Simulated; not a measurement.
Geometry relaxation, with input and output: LaGa$_{2}$ (part 1 of 2)

System: LaGa$_{2}$ (P6/mmm, 3 atoms in the cell).
Method: DFT PBE, scalar-relativistic, plane waves, PAW, no spin polarisation.

The structure was built on a prototype by a generator; it need not be a known phase. Figures and captions count atoms from 1; the log counts them from 0 in places.

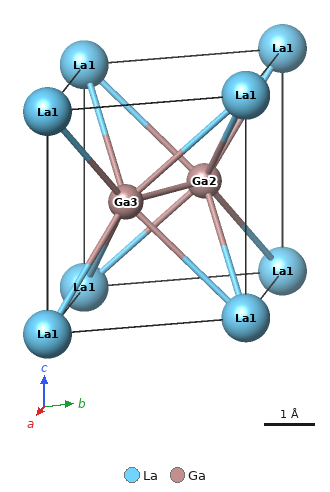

*The starting structure (ball-and-stick view of the cell of the calculation, seen slightly off an axis; atoms are numbered from 1 in the order of the input). An atom can appear more than once, as a periodic image.*

Near neighbours in the periodic cell (some may lie outside the picture): La has 12 Ga at 3.36 Å; Ga has 3 Ga at 2.45 Å and 6 La at 3.36 Å.

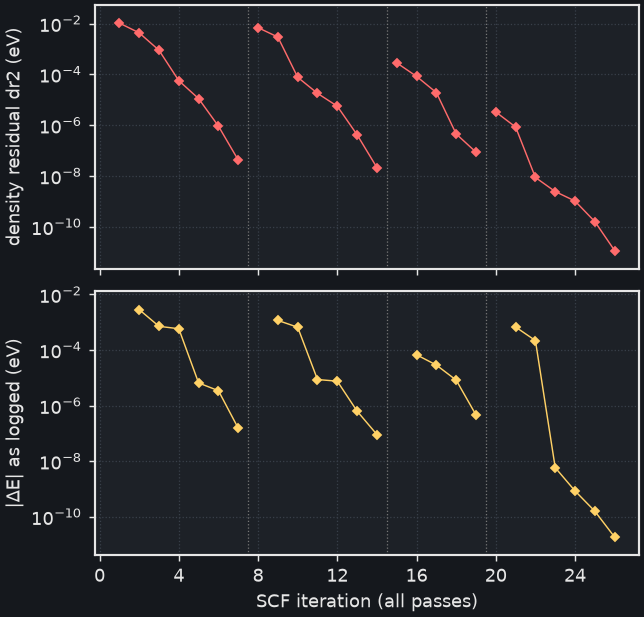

*Convergence of the self-consistent field: density residual dr2 and size of the energy change against the SCF iteration. The dotted lines part the SCF passes of the relaxation: geometry steps, rejected trials and re-solves on a re-selected basis.*

The passes take 7, 7, 5 and 7 iterations.

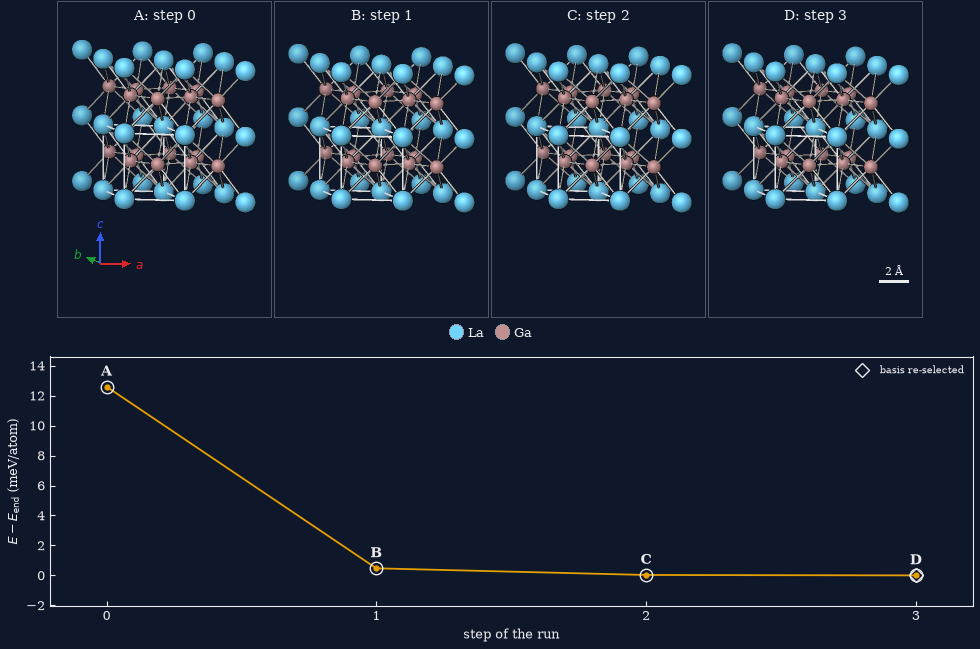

*Frames of the relaxation (ball-and-stick view of the cell of the calculation, repeated 2 × 2 × 2, seen slightly off an axis) above the curves, on which the letters mark them (the first geometry is step 0 here and step 1 in the log).*

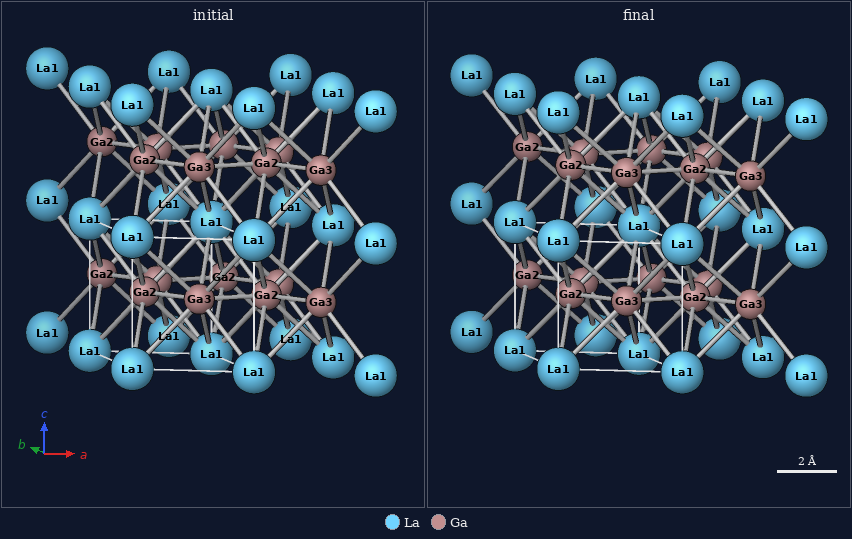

*Before (left) and after (right) the relaxation, at one scale (ball-and-stick view of the cell of the calculation, repeated 2 × 2 × 2, seen slightly off an axis).*

The energy falls by 12.6 meV per atom in 2 geometry steps. All forces vanish by symmetry, so only the cell relaxes. The pressure goes from 1.25 to 0.02 GPa. No atom moves by more than 0.005 Å relative to the cell. The drawn cell changes as follows: a = b 4.248 → 4.329 Å (+1.9 %), c 4.599 → 4.466 Å (−2.9 %); the volume changes by +0.8 %. Distances before and after: Ga2–Ga3 2.452 → 2.499 Å, La1–Ga2 3.362 → 3.352 Å. The space group stays P6/mmm (No. 191). A last SCF at the same geometry on a re-selected plane-wave basis shifts the energy by next to nothing (0.0 meV per atom). (Atoms are counted from 1 in the order of the input.)

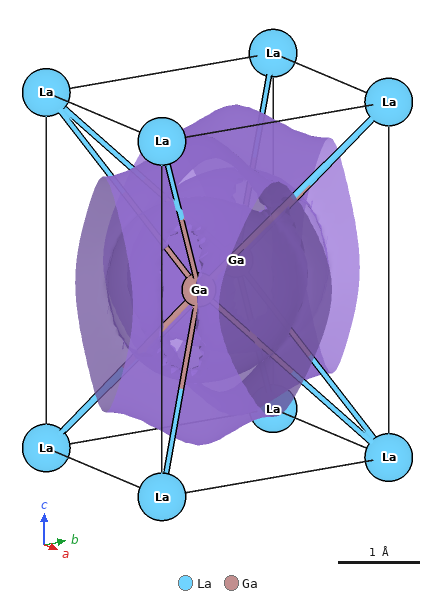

*Isosurface of the ELF at 0.4 (purple), seen slightly off an axis. Core shells and regions of very low density are left out. Sticks mark near contacts. The outline is the cell set on symmetry axes.*

Profiles from the grid: Ga–Ga (2.50 Å): the ELF is about 0.50 at the midpoint; no localised pair between them. La–Ga (3.35 Å): the ELF is about 0.15 at the midpoint (no localised pair between them). In a PAW calculation such maps are meaningful between the atoms, not at the nuclei.

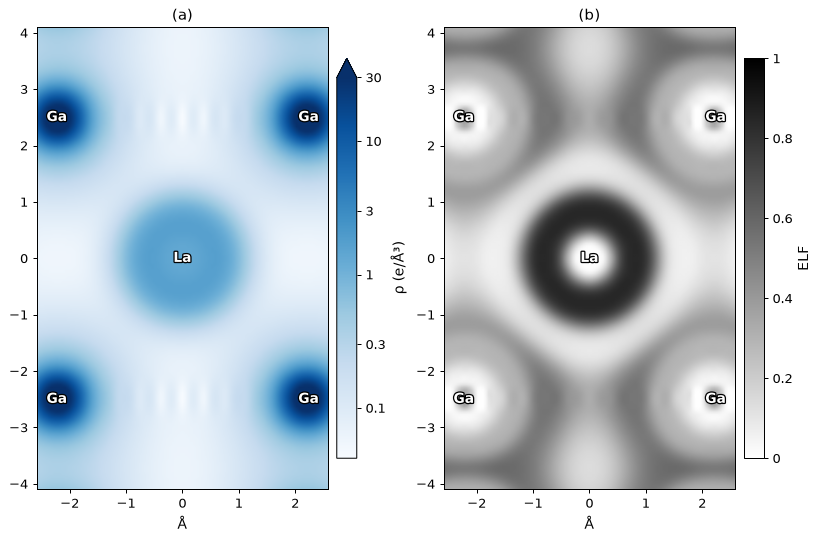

*(a) valence electron density; (b) ELF on the (110) plane of the conventional cell.*

Atoms in the plane: La and Ga. La–Ga (3.35 Å): ρ is about 0.13 e/Å³ halfway; the ELF is about 0.15 at the midpoint; no shared electron pair. Away from the nuclei the density in this plane falls to 0.04 e/Å³ at its lowest. The strong features right at La lie inside the PAW spheres (semicore, d or f shells) and say nothing about bonding.

These pictures come from the run below.

## Input
```yaml
crystal:
  lattice:
    - [4.2478406, 0.0, 0.0]
    - [-2.1239203, 3.67873787, 0.0]
    - [0.0, 0.0, 4.59940066]
  atoms:
    - { symbol: La, position: [0.0, 0.0, 0.0] }
    - { symbol: Ga, position: [0.3333333333, 0.6666666667, 0.5] }
    - { symbol: Ga, position: [0.6666666667, 0.3333333333, 0.5] }
basis:
  ecutwfc: 420
kpoints:
  mp_grid: { grid: [9, 9, 8] }
hamiltonian:
  xc: pbe
scf:
  occupations: { method: gaussian, width: 0.05 }
output:
  forces: true
  stress: true
  eigenvalues: true
  write_density: true
  write_potential: true
  elf: true
  volumetric_format: npy
relax:
  adjacent_minimum: "off"
  f_tol: 0.005
  max_steps: 80
  cell: { stress_tol: 0.05 }
```

Run as:
```bash
dft run input.yaml --threads 8 --pin off --max-ram 14336MiB --backend cpu --events-out ev --progress --plain --runs-dir out
```

## Output
```
Engine: dft, aarch64-unknown-linux-gnu
Pseudopotentials: kind: paw
Pseudopotential: La, paw, valence charge 11, recommended cutoff 420 eV (normal), La.paw
Pseudopotential: Ga, paw, valence charge 13, recommended cutoff 420 eV (normal), Ga.paw
Functional definition: PBE
  parameter kappa = 0.804
  parameter beta = 0.06672455060314922
  exchange = pbe_x(kappa = kappa, mu = beta*pi^2/3)
  correlation = pbe_c(beta = beta)
Crystal: 3 atoms, lattice volume = 71.873 Å³
Basis set: ecut = 420 eV, 1413 PW (Γ), exchange–correlation on 60×60×64 points (8 copies of the dense FFT grid, shifted against one another)
Bands: 23, of which v1, the nominal top of the filled ones, is band 19 counted from 1 (18 counted from 0)
Symmetry: 24 space group operations
Space group: P6/mmm (ITA 191), of the structure as read, at distance tolerance 4.2e-5 Å
k-points: 60 of 648
Non-local potential: La, projectors of the file, l = 0: 3, l = 1: 2, l = 2: 2, l = 3: 3
Non-local potential: Ga, projectors of the file, l = 0: 2, l = 1: 2, l = 2: 3, l = 3: 1
PAW form: soft (Blöchl's): semilocal exchange-correlation on the pseudo side does not see the compensation charge
PAW one-centre angular grid: La, 590 points (default); XC on 64 Gauss nodes
PAW one-centre angular grid: Ga, 590 points (default); XC on 64 Gauss nodes
Initial density: superposition of atomic densities (neutral atoms: chi_scale 0, normalization atom), corrected by the library's trained network
Initial wavefunctions: pseudopotential atomic-orbital guess
Functional: x = pbe(κ = 0.804, μ = 0.2195149727645171), c = pbe(β = 0.06672455060314922)
SCF iter   1: F=—  HF=-13818.210623 eV  |F-HF|=—  |Δ(HF+E_count)|=         —  Δρ=2.16e-3  dr2=1.04e-2  ethr=1.77e-3  ⟨swp⟩=5.4  Hψ=5574  notcnv=0
preconditioner: auto → Kerker (q_TF=auto, 2.442 Å⁻¹)  [metal: Δε(μ)=0.036 eV  Ē_g=13.496 eV  σ=0.050 eV  W_gap=0.38  n_scr=20 (ndim 8)  ℏωp=25.9 eV  f_vac=0.000  D(μ)=1.58/eV (n_scr^D=8)]
SCF iter   2: F=—  HF=-13818.207774 eV  |F-HF|=—  |Δ(HF+E_count)|=   2.85e-3  Δρ=1.52e-3  dr2=4.29e-3  ethr=2.80e-5  ⟨swp⟩=2.4  Hψ=2731  notcnv=0  defer=2
SCF iter   3: F=—  HF=-13818.207062 eV  |F-HF|=—  |Δ(HF+E_count)|=   7.12e-4  Δρ=9.83e-4  dr2=8.84e-4  ethr=1.16e-5  ⟨swp⟩=2.0  Hψ=2239  notcnv=0  defer=2
SCF iter   4: F=—  HF=-13818.206479 eV  |F-HF|=—  |Δ(HF+E_count)|=   5.83e-4  Δρ=2.56e-4  dr2=5.61e-5  ethr=2.39e-6  ⟨swp⟩=2.0  Hψ=2242  notcnv=0  defer=2
SCF iter   5: F=—  HF=-13818.206485 eV  |F-HF|=—  |Δ(HF+E_count)|=   6.50e-6  Δρ=9.02e-5  dr2=1.10e-5  ethr=1.52e-7  ⟨swp⟩=2.0  Hψ=2294  notcnv=0  defer=2
SCF iter   6: F=—  HF=-13818.206482 eV  |F-HF|=—  |Δ(HF+E_count)|=   3.42e-6  Δρ=2.48e-5  dr2=9.11e-7  ethr=2.98e-8  ⟨swp⟩=2.0  Hψ=2279  notcnv=0  defer=2
SCF iter   7: F=-13818.206482 eV  HF=-13818.206482 eV  |F-HF|=2.98e-8  |Δ(HF+E_count)|=   1.52e-7  Δρ=6.21e-6  dr2=4.20e-8  ethr=2.70e-10  ⟨swp⟩=8.1  Hψ=10551  notcnv=0
SCF 1 converged in 7 iterations: F = -13818.206482 eV  dr2 = 4.20e-8
  greatest PAW one-centre occupation: 0.994 electrons in one spin orbital (limit 2), on the Ga atom at site 2 (counted from 0), in its partial waves of l = 2
relax step   1: F+E_penalty+E_count = -13818.20648185 eV  Δ(F+E_penalty+E_count) = +0.000e0 eV  max|allowed force component| = 1.480e-16 eV/Å  Δτ_max = 0.0000 Å  P = +1.245 GPa  Ω = 71.873 Å³  (7 SCF iters, dr2 threshold 1.00e-7 eV, accepted)
Crystal: 3 atoms, lattice volume = 71.784 Å³
Basis set: ecut = 420 eV, 1437 PW (Γ), exchange–correlation on 60×60×64 points (8 copies of the dense FFT grid, shifted against one another)
Initial density: handed on by an earlier stage of this run
Initial wavefunctions: those handed on with the density
iter 1 solved again at ethr=1.80e-5 eV; its pass at ethr=3.10e-3 eV (dr2=6.66e-3 eV) is discarded
```

Time and hardware: the PBE cell relaxation behind this (3 atoms in its input) took 3.8 s of wall time on 8 threads of Arm Neoverse V2, with a peak memory of 0.52 GiB. The host was shared, and the program was a development build.
